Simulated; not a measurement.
## Molecular dynamics, with input and output: CH5BCl (part 1 of 3)

- system: CH5BCl, multiplicity 2
- method: UKS B3LYP/6-31G*

It belongs to a series of runs on one base structure; here: dynamics from the highest image of the converged band. Figures and captions count atoms from 1; the log counts them from 0 in places.

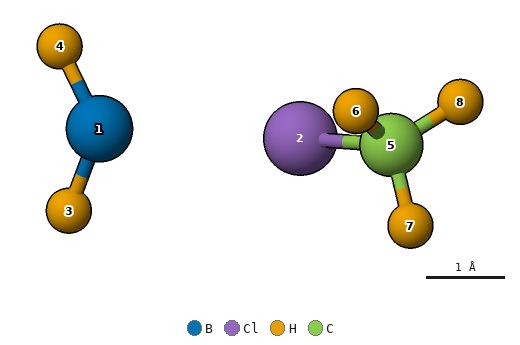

The input geometry (ball-and-stick view, seen at a tilt; atoms are numbered from 1 in the order of the input). Bond lengths as drawn: B–H 1.19 Å, C–Cl 1.81 Å and C–H 1.09 Å.

**Input**
```yaml
crystal:
  periodic: [false, false, false]
  atoms:
    - { symbol: B, position_ang: [-0.000146, 0.067459, -0.810009] }
    - { symbol: Cl, position_ang: [-0.000628, 0.140389, 2.797253] }
    - { symbol: H, position_ang: [1.071936, -0.076339, -1.312219] }
    - { symbol: H, position_ang: [-1.071908, -0.076644, -1.312817] }
    - { symbol: C, position_ang: [0.000125, 0.005519, 4.597279] }
    - { symbol: H, position_ang: [-0.558219, -0.887346, 4.879886] }
    - { symbol: H, position_ang: [1.032505, -0.068812, 4.940042] }
    - { symbol: H, position_ang: [-0.473564, 0.895675, 5.012085] }
magnetization:
  spin_polarized: true
  initial_magnetization: 1
basis:
  gaussian: { orbitals: "6-31G*" }
hamiltonian:
  xc: b3lyp
md:
  timestep: 0.5
  n_steps: 200
  ensemble: nve
  temperature: 100.0
  initial_velocities: maxwell_boltzmann
  seed: 2160
```

Command:
```bash
dft run input.yaml --threads 1 --pin off --max-ram 2048MiB --backend cpu --events-out ev --progress --plain --runs-dir out
```

**The program's output**
```
Engine: dft, aarch64-unknown-linux-gnu
Functional definition: B3LYP
  parameter a0 = 0.2
  parameter ax = 0.72
  parameter ac = 0.81
  exchange = (1 - a0 - ax)*slater_x + ax*b88_x + a0*exact_x
  correlation = (1 - ac)*vwn_rpa_c + ac*lyp_c
683 factors; integrals over basis functions are off by at most 5.2e-4 eV
mean field evaluation 1: about -14312.3292 eV, gradient 2.0e1 eV
mean field evaluation 2: about -14311.8785 eV, gradient 2.2e1 eV
mean field evaluation 4: about -14314.3721 eV, gradient 6.0e-1 eV
mean field evaluation 8: about -14314.3810 eV, gradient 1.2e-2 eV
mean field evaluation 16: about -14314.3810 eV, gradient 4.0e-5 eV
mean field -14314.38096405 eV, -526.0437977928 hartree, gradient 4.0e-5 eV, S^2 0.750910; 2 other end points of the search recorded, 0 dependent functions left out
the calculation of the forces begins
reference -14314.38119562 eV, -526.0438063031 hartree; 17, 16 occupied and 42, 43 virtual orbitals, 683 factors
md step     0: t =     0.00 fs  T =   100.0 K  F+E_penalty+E_count = -14314.38096405 eV  E_kin = 0.077556 eV  conserved = -14314.30340805 eV  (36 SCF iters)
these checks for a lower state are left out or cut short: starts, cluster_reference, orbital_swaps, neighbouring_geometries, increment
683 factors; integrals over basis functions are off by at most 5.3e-4 eV
mean field -14314.37848904 eV, -526.0437068380 hartree, gradient 9.3e-6 eV, S^2 0.750921; 0 other end points of the search recorded, 0 dependent functions left out
the calculation of the forces begins
reference -14314.37872061 eV, -526.0437153482 hartree; 17, 16 occupied and 42, 43 virtual orbitals, 683 factors
md step     1: t =     0.50 fs  T =    96.9 K  F+E_penalty+E_count = -14314.37848904 eV  E_kin = 0.075132 eV  conserved = -14314.30335737 eV  (28 SCF iters)
[... from here on the SCF iterations and repeated set-up lines of each step are left out, up to the last step ...]
md step     2: t =     1.00 fs  T =    88.3 K  F+E_penalty+E_count = -14314.37175794 eV  E_kin = 0.068516 eV  conserved = -14314.30324210 eV  (28 SCF iters)
md step     3: t =     1.50 fs  T =    76.7 K  F+E_penalty+E_count = -14314.36255054 eV  E_kin = 0.059453 eV  conserved = -14314.30309767 eV  (29 SCF iters)
md step     4: t =     2.00 fs  T =    64.7 K  F+E_penalty+E_count = -14314.35312264 eV  E_kin = 0.050160 eV  conserved = -14314.30296297 eV  (27 SCF iters)
md step     5: t =     2.50 fs  T =    55.1 K  F+E_penalty+E_count = -14314.34559101 eV  E_kin = 0.042720 eV  conserved = -14314.30287071 eV  (28 SCF iters)
md step     6: t =     3.00 fs  T =    49.7 K  F+E_penalty+E_count = -14314.34141027 eV  E_kin = 0.038569 eV  conserved = -14314.30284128 eV  (28 SCF iters)
md step     7: t =     3.50 fs  T =    49.2 K  F+E_penalty+E_count = -14314.34104642 eV  E_kin = 0.038167 eV  conserved = -14314.30287923 eV  (28 SCF iters)
md step     8: t =     4.00 fs  T =    52.8 K  F+E_penalty+E_count = -14314.34390212 eV  E_kin = 0.040929 eV  conserved = -14314.30297329 eV  (29 SCF iters)
md step     9: t =     4.50 fs  T =    58.5 K  F+E_penalty+E_count = -14314.34849879 eV  E_kin = 0.045401 eV  conserved = -14314.30309827 eV  (28 SCF iters)
md step    10: t =     5.00 fs  T =    64.0 K  F+E_penalty+E_count = -14314.35287936 eV  E_kin = 0.049659 eV  conserved = -14314.30322027 eV  (29 SCF iters)
md step    11: t =     5.50 fs  T =    66.8 K  F+E_penalty+E_count = -14314.35514912 eV  E_kin = 0.051845 eV  conserved = -14314.30330403 eV  (29 SCF iters)
md step    12: t =     6.00 fs  T =    65.4 K  F+E_penalty+E_count = -14314.35403171 eV  E_kin = 0.050709 eV  conserved = -14314.30332243 eV  (28 SCF iters)
md step    13: t =     6.50 fs  T =    59.3 K  F+E_penalty+E_count = -14314.34928881 eV  E_kin = 0.046023 eV  conserved = -14314.30326594 eV  (29 SCF iters)
md step    14: t =     7.00 fs  T =    49.9 K  F+E_penalty+E_count = -14314.34185843 eV  E_kin = 0.038710 eV  conserved = -14314.30314819 eV  (29 SCF iters)
md step    15: t =     7.50 fs  T =    39.5 K  F+E_penalty+E_count = -14314.33362897 eV  E_kin = 0.030625 eV  conserved = -14314.30300441 eV  (28 SCF iters)
md step    16: t =     8.00 fs  T =    30.9 K  F+E_penalty+E_count = -14314.32688046 eV  E_kin = 0.023999 eV  conserved = -14314.30288110 eV  (27 SCF iters)
md step    17: t =     8.50 fs  T =    26.7 K  F+E_penalty+E_count = -14314.32355750 eV  E_kin = 0.020738 eV  conserved = -14314.30281964 eV  (27 SCF iters)
md step    18: t =     9.00 fs  T =    28.1 K  F+E_penalty+E_count = -14314.32462700 eV  E_kin = 0.021786 eV  conserved = -14314.30284054 eV  (27 SCF iters)
md step    19: t =     9.50 fs  T =    34.6 K  F+E_penalty+E_count = -14314.32976286 eV  E_kin = 0.026828 eV  conserved = -14314.30293527 eV  (26 SCF iters)
md step    20: t =    10.00 fs  T =    44.4 K  F+E_penalty+E_count = -14314.33747982 eV  E_kin = 0.034410 eV  conserved = -14314.30306993 eV  (28 SCF iters)
md step    21: t =    10.50 fs  T =    54.7 K  F+E_penalty+E_count = -14314.34565970 eV  E_kin = 0.042461 eV  conserved = -14314.30319888 eV  (28 SCF iters)
md step    22: t =    11.00 fs  T =    63.2 K  F+E_penalty+E_count = -14314.35226104 eV  E_kin = 0.048979 eV  conserved = -14314.30328193 eV  (27 SCF iters)
md step    23: t =    11.50 fs  T =    67.9 K  F+E_penalty+E_count = -14314.35594732 eV  E_kin = 0.052650 eV  conserved = -14314.30329779 eV  (28 SCF iters)
md step    24: t =    12.00 fs  T =    68.6 K  F+E_penalty+E_count = -14314.35642659 eV  E_kin = 0.053178 eV  conserved = -14314.30324875 eV  (28 SCF iters)
md step    25: t =    12.50 fs  T =    66.1 K  F+E_penalty+E_count = -14314.35442459 eV  E_kin = 0.051268 eV  conserved = -14314.30315681 eV  (39 SCF iters)
md step    26: t =    13.00 fs  T =    62.3 K  F+E_penalty+E_count = -14314.35134811 eV  E_kin = 0.048294 eV  conserved = -14314.30305424 eV  (27 SCF iters)
md step    27: t =    13.50 fs  T =    59.1 K  F+E_penalty+E_count = -14314.34878232 eV  E_kin = 0.045809 eV  conserved = -14314.30297305 eV  (27 SCF iters)
md step    28: t =    14.00 fs  T =    58.1 K  F+E_penalty+E_count = -14314.34798947 eV  E_kin = 0.045054 eV  conserved = -14314.30293581 eV  (26 SCF iters)
md step    29: t =    14.50 fs  T =    60.1 K  F+E_penalty+E_count = -14314.34955090 eV  E_kin = 0.046600 eV  conserved = -14314.30295071 eV  (26 SCF iters)
md step    30: t =    15.00 fs  T =    64.8 K  F+E_penalty+E_count = -14314.35323646 eV  E_kin = 0.050226 eV  conserved = -14314.30301003 eV  (26 SCF iters)
md step    31: t =    15.50 fs  T =    71.0 K  F+E_penalty+E_count = -14314.35812216 eV  E_kin = 0.055029 eV  conserved = -14314.30309343 eV  (26 SCF iters)
md step    32: t =    16.00 fs  T =    77.0 K  F+E_penalty+E_count = -14314.36290947 eV  E_kin = 0.059736 eV  conserved = -14314.30317396 eV  (27 SCF iters)
md step    33: t =    16.50 fs  T =    81.4 K  F+E_penalty+E_count = -14314.36634740 eV  E_kin = 0.063121 eV  conserved = -14314.30322648 eV  (27 SCF iters)
md step    34: t =    17.00 fs  T =    83.0 K  F+E_penalty+E_count = -14314.36762364 eV  E_kin = 0.064387 eV  conserved = -14314.30323630 eV  (27 SCF iters)
md step    35: t =    17.50 fs  T =    81.7 K  F+E_penalty+E_count = -14314.36659244 eV  E_kin = 0.063388 eV  conserved = -14314.30320445 eV  (27 SCF iters)
md step    36: t =    18.00 fs  T =    78.2 K  F+E_penalty+E_count = -14314.36375765 eV  E_kin = 0.060610 eV  conserved = -14314.30314721 eV  (27 SCF iters)
md step    37: t =    18.50 fs  T =    73.4 K  F+E_penalty+E_count = -14314.36002136 eV  E_kin = 0.056933 eV  conserved = -14314.30308872 eV  (28 SCF iters)
md step    38: t =    19.00 fs  T =    68.7 K  F+E_penalty+E_count = -14314.35631076 eV  E_kin = 0.053261 eV  conserved = -14314.30305006 eV  (28 SCF iters)
md step    39: t =    19.50 fs  T =    64.7 K  F+E_penalty+E_count = -14314.35325061 eV  E_kin = 0.050210 eV  conserved = -14314.30304017 eV  (27 SCF iters)
md step    40: t =    20.00 fs  T =    61.8 K  F+E_penalty+E_count = -14314.35101828 eV  E_kin = 0.047964 eV  conserved = -14314.30305414 eV  (27 SCF iters)
md step    41: t =    20.50 fs  T =    59.7 K  F+E_penalty+E_count = -14314.34941148 eV  E_kin = 0.046333 eV  conserved = -14314.30307854 eV  (27 SCF iters)
md step    42: t =    21.00 fs  T =    58.0 K  F+E_penalty+E_count = -14314.34804948 eV  E_kin = 0.044949 eV  conserved = -14314.30310006 eV  (27 SCF iters)
md step    43: t =    21.50 fs  T =    56.1 K  F+E_penalty+E_count = -14314.34658152 eV  E_kin = 0.043471 eV  conserved = -14314.30311101 eV  (28 SCF iters)
md step    44: t =    22.00 fs  T =    53.8 K  F+E_penalty+E_count = -14314.34481494 eV  E_kin = 0.041705 eV  conserved = -14314.30310984 eV  (28 SCF iters)
md step    45: t =    22.50 fs  T =    51.1 K  F+E_penalty+E_count = -14314.34275007 eV  E_kin = 0.039652 eV  conserved = -14314.30309831 eV  (28 SCF iters)
md step    46: t =    23.00 fs  T =    48.3 K  F+E_penalty+E_count = -14314.34055707 eV  E_kin = 0.037478 eV  conserved = -14314.30307928 eV  (28 SCF iters)
md step    47: t =    23.50 fs  T =    45.7 K  F+E_penalty+E_count = -14314.33852862 eV  E_kin = 0.035472 eV  conserved = -14314.30305640 eV  (28 SCF iters)
md step    48: t =    24.00 fs  T =    43.8 K  F+E_penalty+E_count = -14314.33701521 eV  E_kin = 0.033980 eV  conserved = -14314.30303514 eV  (27 SCF iters)
md step    49: t =    24.50 fs  T =    43.0 K  F+E_penalty+E_count = -14314.33633434 eV  E_kin = 0.033312 eV  conserved = -14314.30302264 eV  (28 SCF iters)
md step    50: t =    25.00 fs  T =    43.4 K  F+E_penalty+E_count = -14314.33665983 eV  E_kin = 0.033634 eV  conserved = -14314.30302542 eV  (27 SCF iters)
md step    51: t =    25.50 fs  T =    45.0 K  F+E_penalty+E_count = -14314.33792615 eV  E_kin = 0.034881 eV  conserved = -14314.30304550 eV  (28 SCF iters)
md step    52: t =    26.00 fs  T =    47.4 K  F+E_penalty+E_count = -14314.33980235 eV  E_kin = 0.036724 eV  conserved = -14314.30307808 eV  (28 SCF iters)
md step    53: t =    26.50 fs  T =    49.9 K  F+E_penalty+E_count = -14314.34177552 eV  E_kin = 0.038665 eV  conserved = -14314.30311099 eV  (27 SCF iters)
md step    54: t =    27.00 fs  T =    51.9 K  F+E_penalty+E_count = -14314.34334230 eV  E_kin = 0.040214 eV  conserved = -14314.30312877 eV  (36 SCF iters)
md step    55: t =    27.50 fs  T =    53.0 K  F+E_penalty+E_count = -14314.34424494 eV  E_kin = 0.041125 eV  conserved = -14314.30311981 eV  (28 SCF iters)
md step    56: t =    28.00 fs  T =    53.6 K  F+E_penalty+E_count = -14314.34464259 eV  E_kin = 0.041559 eV  conserved = -14314.30308362 eV  (28 SCF iters)
md step    57: t =    28.50 fs  T =    54.3 K  F+E_penalty+E_count = -14314.34510908 eV  E_kin = 0.042075 eV  conserved = -14314.30303411 eV  (28 SCF iters)
md step    58: t =    29.00 fs  T =    56.0 K  F+E_penalty+E_count = -14314.34641274 eV  E_kin = 0.043417 eV  conserved = -14314.30299552 eV  (28 SCF iters)
md step    59: t =    29.50 fs  T =    59.5 K  F+E_penalty+E_count = -14314.34914375 eV  E_kin = 0.046152 eV  conserved = -14314.30299157 eV  (28 SCF iters)
md step    60: t =    30.00 fs  T =    64.9 K  F+E_penalty+E_count = -14314.35335553 eV  E_kin = 0.050323 eV  conserved = -14314.30303270 eV  (28 SCF iters)
md step    61: t =    30.50 fs  T =    71.3 K  F+E_penalty+E_count = -14314.35841065 eV  E_kin = 0.055302 eV  conserved = -14314.30310885 eV  (28 SCF iters)
md step    62: t =    31.00 fs  T =    77.3 K  F+E_penalty+E_count = -14314.36313851 eV  E_kin = 0.059946 eV  conserved = -14314.30319234 eV  (29 SCF iters)
md step    63: t =    31.50 fs  T =    81.2 K  F+E_penalty+E_count = -14314.36625900 eV  E_kin = 0.063009 eV  conserved = -14314.30325012 eV  (28 SCF iters)
md step    64: t =    32.00 fs  T =    82.0 K  F+E_penalty+E_count = -14314.36688836 eV  E_kin = 0.063630 eV  conserved = -14314.30325859 eV  (28 SCF iters)
md step    65: t =    32.50 fs  T =    79.5 K  F+E_penalty+E_count = -14314.36490074 eV  E_kin = 0.061687 eV  conserved = -14314.30321396 eV  (29 SCF iters)
md step    66: t =    33.00 fs  T =    74.6 K  F+E_penalty+E_count = -14314.36098828 eV  E_kin = 0.057855 eV  conserved = -14314.30313325 eV  (29 SCF iters)
md step    67: t =    33.50 fs  T =    68.8 K  F+E_penalty+E_count = -14314.35640241 eV  E_kin = 0.053356 eV  conserved = -14314.30304636 eV  (29 SCF iters)
md step    68: t =    34.00 fs  T =    63.8 K  F+E_penalty+E_count = -14314.35249502 eV  E_kin = 0.049511 eV  conserved = -14314.30298355 eV  (28 SCF iters)
md step    69: t =    34.50 fs  T =    61.0 K  F+E_penalty+E_count = -14314.35025003 eV  E_kin = 0.047286 eV  conserved = -14314.30296412 eV  (29 SCF iters)
md step    70: t =    35.00 fs  T =    60.6 K  F+E_penalty+E_count = -14314.34997883 eV  E_kin = 0.046988 eV  conserved = -14314.30299110 eV  (29 SCF iters)
md step    71: t =    35.50 fs  T =    62.2 K  F+E_penalty+E_count = -14314.35126724 eV  E_kin = 0.048215 eV  conserved = -14314.30305234 eV  (28 SCF iters)
md step    72: t =    36.00 fs  T =    64.5 K  F+E_penalty+E_count = -14314.35315794 eV  E_kin = 0.050031 eV  conserved = -14314.30312690 eV  (29 SCF iters)
md step    73: t =    36.50 fs  T =    66.1 K  F+E_penalty+E_count = -14314.35447661 eV  E_kin = 0.051284 eV  conserved = -14314.30319213 eV  (29 SCF iters)
md step    74: t =    37.00 fs  T =    65.7 K  F+E_penalty+E_count = -14314.35419039 eV  E_kin = 0.050961 eV  conserved = -14314.30322946 eV  (29 SCF iters)
md step    75: t =    37.50 fs  T =    62.5 K  F+E_penalty+E_count = -14314.35170749 eV  E_kin = 0.048480 eV  conserved = -14314.30322757 eV  (29 SCF iters)
md step    76: t =    38.00 fs  T =    56.6 K  F+E_penalty+E_count = -14314.34706167 eV  E_kin = 0.043878 eV  conserved = -14314.30318412 eV  (29 SCF iters)
md step    77: t =    38.50 fs  T =    48.8 K  F+E_penalty+E_count = -14314.34094920 eV  E_kin = 0.037842 eV  conserved = -14314.30310699 eV  (29 SCF iters)
md step    78: t =    39.00 fs  T =    40.7 K  F+E_penalty+E_count = -14314.33459826 eV  E_kin = 0.031584 eV  conserved = -14314.30301455 eV  (29 SCF iters)
md step    79: t =    39.50 fs  T =    34.2 K  F+E_penalty+E_count = -14314.32947169 eV  E_kin = 0.026539 eV  conserved = -14314.30293296 eV  (28 SCF iters)
md step    80: t =    40.00 fs  T =    30.9 K  F+E_penalty+E_count = -14314.32685115 eV  E_kin = 0.023962 eV  conserved = -14314.30288916 eV  (39 SCF iters)
md step    81: t =    40.50 fs  T =    31.6 K  F+E_penalty+E_count = -14314.32741629 eV  E_kin = 0.024516 eV  conserved = -14314.30290068 eV  (28 SCF iters)
md step    82: t =    41.00 fs  T =    36.1 K  F+E_penalty+E_count = -14314.33097564 eV  E_kin = 0.028009 eV  conserved = -14314.30296706 eV  (28 SCF iters)
md step    83: t =    41.50 fs  T =    43.1 K  F+E_penalty+E_count = -14314.33647906 eV  E_kin = 0.033411 eV  conserved = -14314.30306790 eV  (28 SCF iters)
md step    84: t =    42.00 fs  T =    50.5 K  F+E_penalty+E_count = -14314.34233787 eV  E_kin = 0.039168 eV  conserved = -14314.30316973 eV  (29 SCF iters)
md step    85: t =    42.50 fs  T =    56.4 K  F+E_penalty+E_count = -14314.34694701 eV  E_kin = 0.043709 eV  conserved = -14314.30323850 eV  (29 SCF iters)
md step    86: t =    43.00 fs  T =    59.3 K  F+E_penalty+E_count = -14314.34921726 eV  E_kin = 0.045965 eV  conserved = -14314.30325185 eV  (29 SCF iters)
md step    87: t =    43.50 fs  T =    59.0 K  F+E_penalty+E_count = -14314.34892661 eV  E_kin = 0.045720 eV  conserved = -14314.30320632 eV  (29 SCF iters)
md step    88: t =    44.00 fs  T =    56.3 K  F+E_penalty+E_count = -14314.34677740 eV  E_kin = 0.043660 eV  conserved = -14314.30311755 eV  (29 SCF iters)
md step    89: t =    44.50 fs  T =    53.0 K  F+E_penalty+E_count = -14314.34415273 eV  E_kin = 0.041138 eV  conserved = -14314.30301474 eV  (29 SCF iters)
md step    90: t =    45.00 fs  T =    51.2 K  F+E_penalty+E_count = -14314.34265849 eV  E_kin = 0.039727 eV  conserved = -14314.30293167 eV  (27 SCF iters)
md step    91: t =    45.50 fs  T =    52.5 K  F+E_penalty+E_count = -14314.34359340 eV  E_kin = 0.040697 eV  conserved = -14314.30289643 eV  (28 SCF iters)
md step    92: t =    46.00 fs  T =    57.5 K  F+E_penalty+E_count = -14314.34750717 eV  E_kin = 0.044584 eV  conserved = -14314.30292318 eV  (28 SCF iters)
md step    93: t =    46.50 fs  T =    65.7 K  F+E_penalty+E_count = -14314.35398103 eV  E_kin = 0.050974 eV  conserved = -14314.30300701 eV  (29 SCF iters)
md step    94: t =    47.00 fs  T =    75.5 K  F+E_penalty+E_count = -14314.36170623 eV  E_kin = 0.058582 eV  conserved = -14314.30312463 eV  (29 SCF iters)
md step    95: t =    47.50 fs  T =    84.6 K  F+E_penalty+E_count = -14314.36884867 eV  E_kin = 0.065608 eV  conserved = -14314.30324108 eV  (29 SCF iters)
md step    96: t =    48.00 fs  T =    90.6 K  F+E_penalty+E_count = -14314.37359721 eV  E_kin = 0.070277 eV  conserved = -14314.30332010 eV  (29 SCF iters)
md step    97: t =    48.50 fs  T =    92.1 K  F+E_penalty+E_count = -14314.37473049 eV  E_kin = 0.071395 eV  conserved = -14314.30333573 eV  (28 SCF iters)
md step    98: t =    49.00 fs  T =    88.6 K  F+E_penalty+E_count = -14314.37201970 eV  E_kin = 0.068738 eV  conserved = -14314.30328156 eV  (29 SCF iters)
md step    99: t =    49.50 fs  T =    81.4 K  F+E_penalty+E_count = -14314.36632527 eV  E_kin = 0.063151 eV  conserved = -14314.30317410 eV  (29 SCF iters)
md step   100: t =    50.00 fs  T =    72.6 K  F+E_penalty+E_count = -14314.35933677 eV  E_kin = 0.056288 eV  conserved = -14314.30304839 eV  (29 SCF iters)
md step   101: t =    50.50 fs  T =    64.6 K  F+E_penalty+E_count = -14314.35302589 eV  E_kin = 0.050080 eV  conserved = -14314.30294634 eV  (29 SCF iters)
md step   102: t =    51.00 fs  T =    59.4 K  F+E_penalty+E_count = -14314.34899327 eV  E_kin = 0.046092 eV  conserved = -14314.30290169 eV  (28 SCF iters)
md step   103: t =    51.50 fs  T =    58.0 K  F+E_penalty+E_count = -14314.34794314 eV  E_kin = 0.045016 eV  conserved = -14314.30292728 eV  (28 SCF iters)
md step   104: t =    52.00 fs  T =    59.9 K  F+E_penalty+E_count = -14314.34948091 eV  E_kin = 0.046470 eV  conserved = -14314.30301055 eV  (28 SCF iters)
md step   105: t =    52.50 fs  T =    63.4 K  F+E_penalty+E_count = -14314.35230356 eV  E_kin = 0.049184 eV  conserved = -14314.30311937 eV  (28 SCF iters)
md step   106: t =    53.00 fs  T =    66.4 K  F+E_penalty+E_count = -14314.35469578 eV  E_kin = 0.051481 eV  conserved = -14314.30321512 eV  (27 SCF iters)
```

Time and hardware: the B3LYP/6-31G* dynamics run behind this (8 atoms in its input) took 9.1 min on one thread of Arm Neoverse V1, with a peak memory of 0.13 GiB. The host was shared with other jobs. The program was a development build.
